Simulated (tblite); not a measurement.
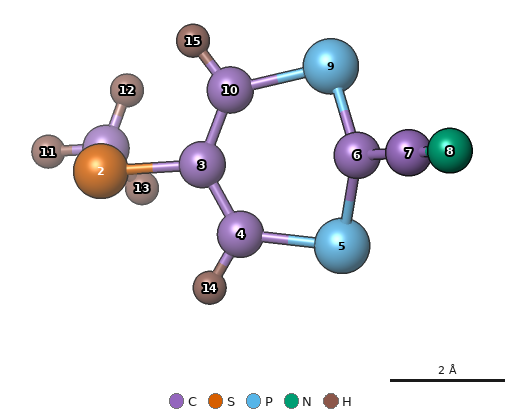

This is the input geometry for a relaxation of C$_{6}$H$_{5}$NP$_{2}$S. A ball-and-stick model, seen from a free direction.

Method: GFN2-xTB geometry optimisation, gas phase in tblite.

```xyz
15

C    -2.9851   -0.2353   -0.2797
S    -1.9857   -0.7745    1.1129
C    -0.3360   -0.2814    0.4966
C     0.4526   -1.3197   -0.0145
P     2.1201   -1.1282   -0.7430
C     2.5883    0.4100    0.1082
C     3.9484    0.5814    0.5227
N     5.0543    0.7169    0.8794
P     1.5207    1.8764    0.0134
C    -0.0362    1.0909    0.6166
H    -4.0415   -0.4938   -0.0906
H    -2.9264    0.8478   -0.4054
H    -2.6777   -0.7274   -1.1886
H     0.0651   -2.3423   -0.0286
H    -0.7655    1.7873    1.0362
```

Predict the outcome.

H13 moves most after the best rigid fit: 1.46 Å. Largest moves by element: H 1.46 Å, S 1.22 Å, P 1.14 Å, N 0.60 Å, C 0.59 Å. Near-neighbour distances that change, for instance: P9–C10 1.845 → 1.730 Å, C4–P5 1.830 → 1.723 Å, C6–P9 1.816 → 1.748 Å, S2–C3 1.829 → 1.772 Å. Bond angles that change, for instance: P5–C6–P9 120.5° → 130.3°, S2–C3–C10 115.2° → 121.8°, C1–S2–C3 99.2° → 105.7°. Among other motions, torsion angles change about S2–C3 by about 80°, C6–P9 by about 45°, P5–C6 by about 45°. Over 150 geometry steps the energy falls by 1.402 eV. The run took 2.4 s on 1 thread of Arm Neoverse N1 (shared host).

The structure at the end:

```xyz
15

C    -3.0707    0.1263   -0.1024
S    -1.9390   -1.2874    0.0070
C    -0.3123   -0.5935    0.1228
C     0.6786   -1.5668    0.2112
P     2.3869   -1.3818    0.3375
C     2.5862    0.3616    0.3291
C     3.9183    0.8064    0.4203
N     5.0049    1.1716    0.4943
P     1.3948    1.6362    0.2231
C    -0.1016    0.7730    0.1212
H    -4.0626   -0.3100   -0.1773
H    -3.0042    0.7318    0.7972
H    -2.8593    0.7100   -0.9940
H     0.3360   -2.5955    0.1982
H    -0.9606    1.4263    0.0474
```

The end point in the same view:

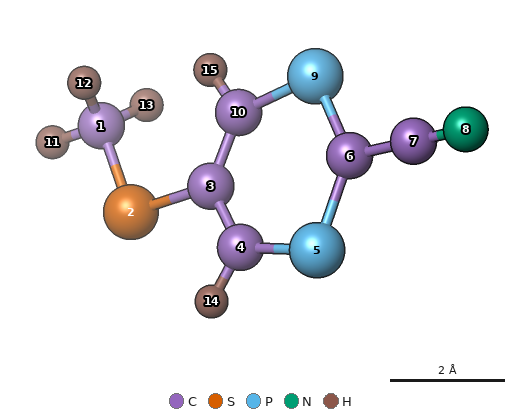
